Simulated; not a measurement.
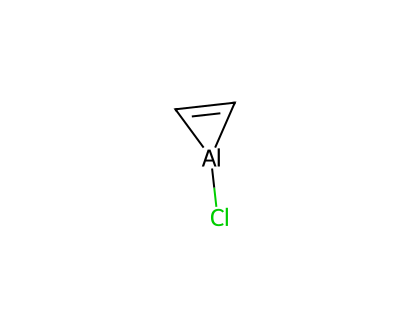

The drawing above gives the connectivity. The computed structure is the end point of a PBE-D4/def2-SVP optimisation. No frequency run is at hand to confirm it as a minimum.

What does the molecule look like in three dimensions?

Formula C₂H₂AlCl. As SMILES it reads `[Cl][Al]1[CH]=[CH]1`. Among its groups: alkene. The point group is C2v. All atoms lie on one plane. Coordination, clear cases only: 2 C T-shaped.

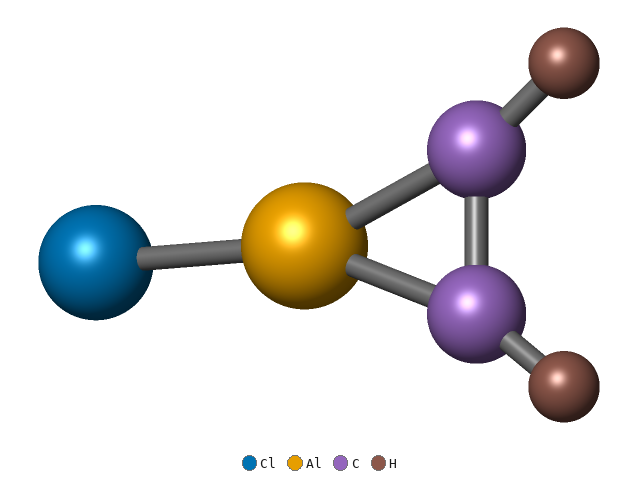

Timing: the run behind this (6 atoms in its input) took 10 s on 2 threads of Arm Neoverse V1. The host was shared, and the program was a development build.
